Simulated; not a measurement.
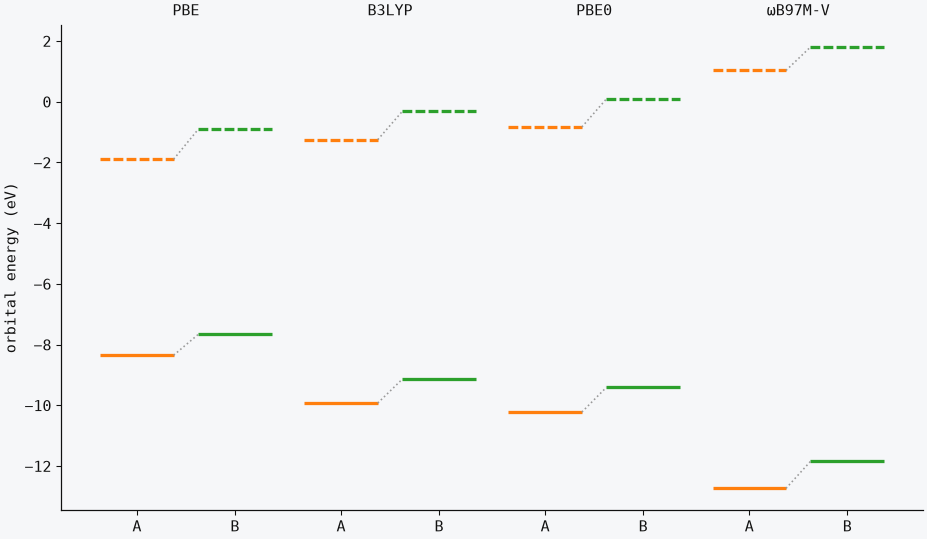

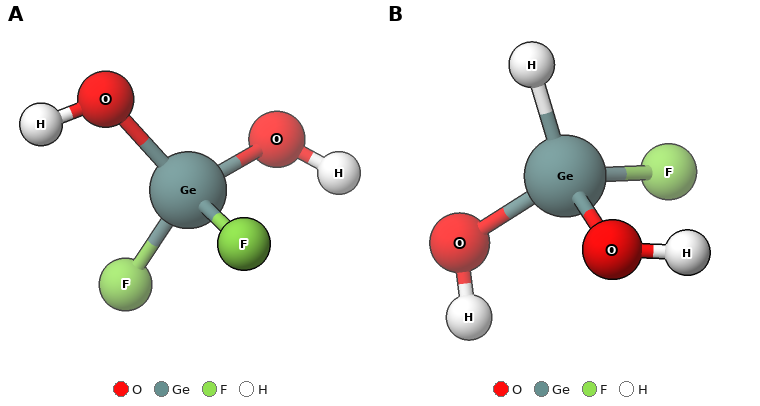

One change: A, GeH₂O₂F₂ (SMILES [OH][Ge]([OH])([F])[F]), becomes B, GeH₃O₂F (SMILES [OH][GeH]([OH])[F]). F on Ge is replaced by H. HOMO (solid) and LUMO (dashed) computed in def2-TZVPP at PBE0-D4/def2-TZVP geometries, both minima by their frequencies, gas phase. Empty levels above zero depend strongly on the basis.

Question: What does the change do to HOMO and LUMO?

Answer: PBE: the HOMO rises by 0.68 eV, the LUMO rises by 0.98 eV, and the separation goes from 6.46 to 6.75 eV. B3LYP: the HOMO rises by 0.79 eV, the LUMO rises by 0.93 eV, and the separation goes from 8.68 to 8.82 eV. PBE0: the HOMO rises by 0.81 eV, the LUMO rises by 0.92 eV, and the separation goes from 9.39 to 9.50 eV. ωB97M-V: the HOMO rises by 0.89 eV, the LUMO rises by 0.77 eV, and the separation goes from 13.77 to 13.65 eV.

Question: Do the functionals agree on the effect?

Answer: They agree on the direction for both levels; the HOMO shift lies between 0.68 and 0.89 eV and the LUMO shift between 0.77 and 0.98 eV, while the separations themselves differ by up to 7.3 eV between functionals.
